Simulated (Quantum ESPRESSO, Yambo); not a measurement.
# Quasiparticle gap of WSeS (2H monolayer (Janus)) in Yambo, part 3 of 3

Wanted: ground state, empty states, screening and self-energy for WSeS (2H monolayer (Janus)).

Quantum ESPRESSO 7.5 and Yambo 5.3.0; PBE and many-body steps on it, plane waves. Known limits of the many-body steps: not at the basis limit; no spin-orbit coupling.

So far. Step 3 (Bands along the symmetry lines): The gap is 1.695 eV, as in the run before at this level. Step 4 (Empty states on the mesh, 6×6×1 mesh, 90 bands): On this mesh the gap is 1.695 eV.

## 6. Screening and self-energy, 6×6×1 mesh, 90 bands, screening to 108.8 eV

Now the one-shot GW correction: screening in the RPA, then the self-energy of the levels asked for.

This step: G0W0 on PBE, plane waves, norm-conserving pseudopotentials.

Contents of gw1.in:

```
HF_and_locXC
gw0
dyson
ppa
em1d
rim_cut
rim_w
RandQpts= 3000000
RandGvec= 100 RL
CUTGeo= "slab z"
RandGvecW= 9 RL
EXXRLvcs= 104 Ry
VXCRLvcs= 416 Ry
Chimod= "HARTREE"
% BndsRnXp
 1 | 90 |
%
NGsBlkXp= 8 Ry
% LongDrXp
 1 | 1 | 0 |
%
% GbndRnge
 1 | 90 |
%
DysSolver= "n"
ExtendOut
PPAPntXp= 27.21138 eV
% QPkrange
 7 | 7 | 21 | 24 |
 1 | 1 | 21 | 24 |
%
```

Run with:

```
> OMP_NUM_THREADS=2 mpirun -n 2 yambo -F gw1.in -J gw1 -C gw1 > gw1.log
```

Log:

```text
 Yambo, version 5.3.0

 [02] CORE Variables Setup
 =========================

  [... cell, symmetries and grids as in the set-up ...]

  [02.05] Energies & Occupations
  ==============================

  [X] === General ===
  [X] Electronic Temperature                        :  0.000000  0.000000 [eV K]
  [X] Bosonic    Temperature                        :  0.000000  0.000000 [eV K]
  [X] Finite Temperature mode                       : no
  [X] El. density                                   :  0.30012E+24 [cm-3]
  [X] Fermi Level                                   :  1.528899 [eV]

  [X] === Gaps and Widths ===
  [X] Conduction Band Min                           :  1.695344 [eV]
  [X] Valence Band Max                              :  0.000000 [eV]
  [X] Filled Bands                                  :  22
  [X] Empty Bands                                   :   23   90
  [X] Direct Gap                                    :  1.695344 [eV]
  [X] Direct Gap localized at k                     :   7
  [X] Indirect Gap                                  :  1.695344 [eV]
  [X] Indirect Gap between kpts                     :   7   7
  [X] Last valence band width                       :  1.114245 [eV]
  [X] 1st conduction band width                     :  1.200663 [eV]

 [03] Transferred momenta grid and indexing
 ==========================================

 IBZ Q-points                                      :   7
 BZ  Q-points                                      :   36

 K/Q-points units:
 rlu = crystal or reduced units; cc = cartesian coordinates; iku = interal k-units

 Q [1]          [rlu]:  0.000000  0.000000  0.000000
 Q [2]          [rlu]:  0.29565E-16  0.16667       0.0000
 Q [3]          [rlu]:  0.59129E-16  0.33333       0.0000
 Q [4]          [rlu]: -0.88694E-16 -0.50000       0.0000
 Q [5]          [rlu]:  0.166667  0.166667  0.000000
 Q [6]          [rlu]:  0.166667  0.333333  0.000000
 Q [7]          [rlu]:  0.333333  0.333333  0.000000

 [04] Coloumb potential Random Integration (RIM)
 ===============================================

 Performing RIM of v_slab

  [04.01] RIM initialization
  ==========================

  * Diagonal components only detected *

  8 x (sBL volume)        :  0.055716 [a.u.]
  sBZ random points       :  3000000
  Points outside the sBZ  :  24001124
  RL volume               :  0.250720 [a.u.]
  Integrated volume       :  0.250708 [a.u.]

  [04.02] RIM integrals
  =====================

  Gamma point sphere radius             :  0.046191 [a.u.]
  Points outside the sphere             :  2398760
  [Int_sBZ(q=0) 1/q^2]*(Vol_sBZ)^(-1/3) =:  7.607693
                                 should be <:  7.795600

  Summary of Coulomb integrals for non-metallic bands |Q|[au] RIM/Bare

  Q [1] 0.100000E-4 0.975896 * Q [2] 0.196720 1.060797
  Q [5] 0.340728 1.039449 * Q [3] 0.393439 1.031838
  Q [6] 0.520471 1.019524 * Q [4] 0.590159 1.015691
  Q [7] 0.681456 1.011505
  Non-periodic chartesian directions : none
  Optical renormalization            :  30.23562 [au]
  Polarizability dimension           : length

 [05] Coloumb potential CutOffslab
 =================================

 Cut directionsZ
 Slab Cutoff:Z
 Symmetry test passed : yes

 [06] Dipoles
 ============

  [06.01] Setup: observables and procedures
  =========================================

  [WARNING] [x,Vnl] slows the Dipoles computation. To neglect it rename the ns.kb_pp file

 [07] Dynamic Dielectric Matrix (PPA)
 ====================================

 [WR./gw1//ndb.pp]---------------------------------------------------------------
  Brillouin Zone Q/K grids (IBZ/BZ)                :    7   36    7   36
  RL vectors                                       :  21345 [WF]
  Coulomb cutoff potential                         : slab z
  Electronic Temperature                           :  0.000000 [K]
  Bosonic    Temperature                           :  0.000000 [K]
  PPA    diel. fun.  energies                      : Perdew, Burke & Ernzerhof(X)+Perdew, Burke & Ernzerhof(C)
  wavefunctions                                    : Perdew, Burke & Ernzerhof(X)+Perdew, Burke & Ernzerhof(C)
  Global Gauge                                     : length
  X matrix size                                    :   393
  X band range                                     :    1   90
  X e/h energy range                               : -1.000000 -1.000000 [eV]
  X Time ordering                                  : R
  X Hxc Kernel                                     : HARTREE
  X Drude frequency                                :  0.000000  0.000000
  X poles                                          :  100.0000 [o/o]
  RL vectors in the sum                            :  21345
  [r,Vnl] included                                 : yes
  Field direction                                  :  0.707107E-5  0.707107E-5   0.00000
  BZ energy Double Grid                            : no
  BZ energy DbGd points                            : 0
  BZ Q point size factor                           : -1.000000
  X Optical Averaged directions                    : none

 [08] Local Exchange-Correlation + Non-Local Fock
 ================================================

 [VXC] Plane waves :  141497
 [EXS] Plane waves :  17607

 QP @ state[ 1 ] K range:  1  1
 QP @ state[ 1 ] b range:  21  24
 QP @ state[ 2 ] K range:   7   7
 QP @ state[ 2 ] b range:  21  24

 [xc] Functional : Perdew, Burke & Ernzerhof(X)+Perdew, Burke & Ernzerhof(C)
 [xc] LIBXC used to calculate xc functional
  PP Number of Atomic Species                      :  3
  NLCC RL compoments                               :  141497
  PP Number of Atomic Species                      :  3
  NLCC RL compoments                               :  141497

 [xc] E_xc :  -35.18226 [Ha]
      E_xc :  -70.36452 [Ry]

  Local XC kind (lXC) : Perdew, Burke & Ernzerhof(X)+Perdew, Burke & Ernzerhof(C)
  Non-Local XC kind (nlXC) : Hartree-Fock

  Corrections @ K [1] :  [eV]
 <21|nlXC|21> = -17.33795  0.54853E-17 <21|lXC|21> = -15.91980  0.18882E-15
 <22|nlXC|22> = -15.21221  0.76804E-17 <22|lXC|22> = -14.41356 -0.18882E-15
 <23|nlXC|23> = -10.69968  0.23148E-17 <23|lXC|23> = -15.24583 -0.59005E-17
 <24|nlXC|24> = -10.69968 -0.58529E-17 <24|lXC|24> = -15.24583  0.000000

  Corrections @ K [7] :  [eV]
 <21|nlXC|21> = -17.50653 -0.12547E-16 <21|lXC|21> = -14.55848 -0.94408E-16
 <22|nlXC|22> = -15.59213  0.88869E-18 <22|lXC|22> = -15.22372  0.47204E-16
 <23|nlXC|23> = -11.97201  0.28407E-17 <23|lXC|23> = -16.25809 -0.37763E-15
 <24|nlXC|24> = -9.576444 -0.12197E-17 <24|lXC|24> = -14.44166  0.000000

  [08.01] Hartree-Fock occupations report
  =======================================

  [Hartree-Fock] === General ===
  [Hartree-Fock] Electronic Temperature             :  0.000000  0.000000 [eV K]
  [Hartree-Fock] Bosonic    Temperature             :  0.000000  0.000000 [eV K]
  [Hartree-Fock] Finite Temperature mode            : no
  [Hartree-Fock] El. density                        :  0.30012E+24 [cm-3]
  [Hartree-Fock] Fermi Level                        :  1.528899 [eV]

  [Hartree-Fock] === Gaps and Widths ===
  [Hartree-Fock] Conduction Band Min                :  1.816493 [eV]
  [Hartree-Fock] Valence Band Max                   : -0.345682 [eV]
  [Hartree-Fock] Filled Bands                       :  22
  [Hartree-Fock] Empty Bands                        :   23   90
  [Hartree-Fock] Direct Gap                         :  2.518094 [eV]
  [Hartree-Fock] Direct Gap localized at k          :   5
  [Hartree-Fock] Indirect Gap                       :  2.162175 [eV]
  [Hartree-Fock] Indirect Gap between kpts          :   2   5
  [Hartree-Fock] Last valence band width            :  0.768563 [eV]
  [Hartree-Fock] 1st conduction band width          :  5.625663 [eV]

 [09] Dyson equation: Newton solver
 ==================================

  [09.01] RIM-W interpolation
  ===========================

  [WARNING] RIM-W works only for 2D semiconductors with slab cutoff
  Found compatible q grid: 2D
  q_min[ 1 ]:  0.16667      0.26111E-11   0.0000     [rlu]
   0.166667  0.083333  0.000000 [iku]
  q_min[ 2 ]:  0.29565E-16  0.16667       0.0000     [rlu]
   0.11833E-10  0.16667       0.0000     [iku]
  G-vectors :   9
  G-vectors loaded:   63
  Number of interpolated frequencies:  2

  Evaluating coefficients q = 0
  Evaluating coefficients q = 0

  [09.02] RIM-W integrals
  =======================

  8 x (sBL volume)        :  0.055716 [a.u.]
  sBZ random points       :  3000000
  Points outside the sBZ  :  24001124
  RL volume               :  0.250720 [a.u.]
  Integrated volume       :  0.250708 [a.u.]

  [09.03] RIM integrals
  =====================

  Comparison between head Wc = W - v averages: < Wc > [au] RIM-W/RIM

   < -Wc [Q = 1] > 0.416388E-1 0.602875E-4 * < -Wc [Q = 2] > 0.005376 0.005168
   < -Wc [Q = 3] > 0.939085E-3 0.920598E-3 * < -Wc [Q = 4] > 0.317093E-3 0.313717E-3
   < -Wc [Q = 5] > 0.001368 0.001334 * < -Wc [Q = 6] > 0.447822E-3 0.442698E-3
   < -Wc [Q = 7] > 0.213524E-3 0.212090E-3

  Comparison between head Wc = W - v averages: < Wc > [au] RIM-W/RIM

   < -Wc [G = 1,G`=0] > 0.416388E-1 0.602875E-4 * < -Wc [G = 2,G`=0] >-0.002781 0.000000
   < -Wc [G = 3,G`=0] >-0.002781 0.000000 * < -Wc [G = 4,G`=0] > 0.224876E-4  0.00000
   < -Wc [G = 5,G`=0] > 0.224856E-4  0.00000 * < -Wc [G = 6,G`=0] > 0.170419E-3  0.00000
   < -Wc [G = 7,G`=0] > 0.170419E-3  0.00000 * < -Wc [G = 8,G`=0] >-0.321398E-4  0.00000
   < -Wc [G = 9,G`=0] >-0.321393E-4  0.00000

 [10] G0W0 (W PPA)
 =================

 [  GW  ] Bands range     :    1   90
 [GW/PPA] G damping       :  0.100000 [eV]

 QP @ state[ 1 ] K range:  1  1
 QP @ state[ 1 ] b range:  21  24
 QP @ state[ 2 ] K range:   7   7
 QP @ state[ 2 ] b range:  21  24

  Sc/G bands                                       :    1   90
  Sc/G damping                                     :  0.100000 ev
  Sc bands terminator                              : no
  Sx RL components                                 :  17607

  QP @ state[ 1 ] K range                          :  1  1
  QP @ state[ 1 ] b range                          :  21  24
  QP @ state[ 2 ] K range                          :   7   7
  QP @ state[ 2 ] b range                          :  21  24
  GF energies kind                                 : Perdew, Burke & Ernzerhof(X)+Perdew, Burke & Ernzerhof(C)
  GF WF`s kind                                     : Perdew, Burke & Ernzerhof(X)+Perdew, Burke & Ernzerhof(C)
  Xs energies kind                                 : Perdew, Burke & Ernzerhof(X)+Perdew, Burke & Ernzerhof(C)
  Xs WF`s kind                                     : Perdew, Burke & Ernzerhof(X)+Perdew, Burke & Ernzerhof(C)

 [14] Game Over & Game summary
```

This step gave:

```
G0W0 gap on the points computed              : 2.668 eV
starting gap on the mesh                     : 1.695 eV
k of the valence top                         : 0.3333, 0.3333, 0
k of the conduction bottom                   : 0.3333, 0.3333, 0
least direct G0W0 gap on the computed points : 2.668 eV
Z at the valence top                         : 0.7540
Z at the conduction bottom                   : 0.7509
```

The gap on the mesh goes from 1.70 eV to 2.67 eV, a correction of +0.97 eV.

Limits: finite bands, cutoff and mesh; no spin-orbit coupling. v1 is the top filled band, c1 the lowest empty one. The levels before and after the correction (eV, zero at the valence-band top of each column):

|  | conduction bottom | valence top |
| --- | --- | --- |
| Kohn-Sham | 1.70 | 0.00 |
| G0W0 | 2.67 | 0.00 |

|  | level | energy (eV) |
| --- | --- | --- |
| Kohn-Sham | (0.333 0.333 0) v2 | -2.315 |
| Kohn-Sham | (0.333 0.333 0) v1 | 0.000 |
| Kohn-Sham | (0.333 0.333 0) c1 | 1.695 |
| Kohn-Sham | (0.333 0.333 0) c2 | 3.098 |
| G0W0 | (0.333 0.333 0) v2 | -2.829 |
| G0W0 | (0.333 0.333 0) v1 | 0.000 |
| G0W0 | (0.333 0.333 0) c1 | 2.668 |
| G0W0 | (0.333 0.333 0) c2 | 3.983 |

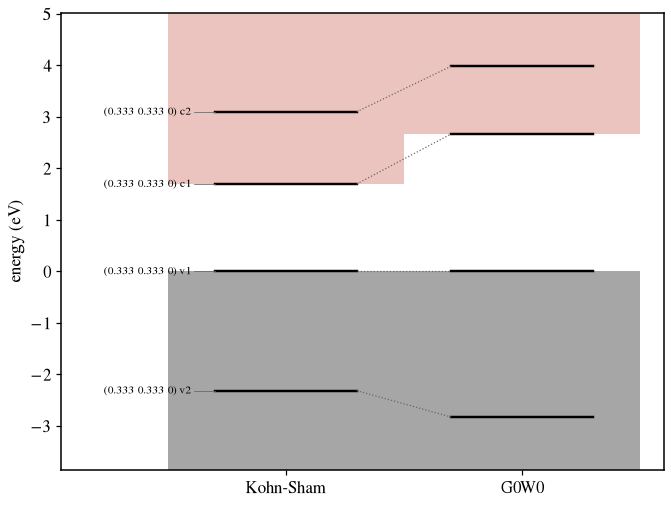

Levels before and after the correction. Shaded: valence and conduction bands.

## 7. Where the time went

Times are wall times on the hardware named with each run, good to a factor of about two.

| step | time | memory (GiB) |
| --- | --- | --- |
| ground state | 37 s | 0.8 |
| bands along the symmetry lines | 14 s | 0.56 |
| empty states on the mesh | 24 s | 0.93 |

## 8. Results

| Quantity | Value |
| --- | --- |
| PBE gap | 1.70 eV, direct |
| G0W0 gap on the mesh | 2.67 eV |
| GW settings | 6×6×1 mesh, 90 bands, screening to 108.8 eV, Godby-Needs plasmon pole |
| known limits | not at the basis limit; no spin-orbit coupling |

G0W0 moves the gap on the mesh from 1.70 eV to 2.67 eV (+0.97 eV), with Z of 0.75 and 0.75 at the edges. Only 2 of the mesh's irreducible points were corrected, so a valley elsewhere could overtake. The dearest step here is «screening and self-energy». Against experiment, by G0W0@PBE: the direct gap of 2.67 eV lies +0.83 eV from the measured 1.84 eV (exciton, 300 K, 2024). An exciton line or allowed optical edge lies below the quasiparticle gap by the binding energy; a forbidden edge can push the onset above it. The computed sheet is free-standing; a substrate or cover screens it further and lowers both gap and binding, while the exciton line moves little. The calculation has static nuclei and no excitons; a measured gap holds zero-point and thermal motion, which mostly lowers it. A miss this large is more than these effects usually give: the weak screening of a free sheet binds excitons tightly, and optical edges lie far under the quasiparticle gap. With atoms this heavy the missing spin-orbit coupling can matter too. Bands and cutoff are finite, so the gap is not at the basis limit. The miss can reach some tenths of an eV and take either sign; the mesh is an error of its own. In the G0W0 run levels were corrected at 2 k points alone, so a gap called «on the mesh» is the least over those, and an edge elsewhere would be missed.

[Paths, hosts, dates, memory and timing lines, banners, echoed tables and standing remarks are left out of the program output.]

[Logs are printed without paths, hosts, clocks, repeated set-up lines and the standing remarks that a program may print on its own settings, such as how far it seeks lower states.]

[Runs of the session that timed out or met a known fault of the program may be left out.]

[Hosts, paths, dates, database ids (printed as entryN), source tags and the programs' standing remarks are cut or masked in the printed files.]
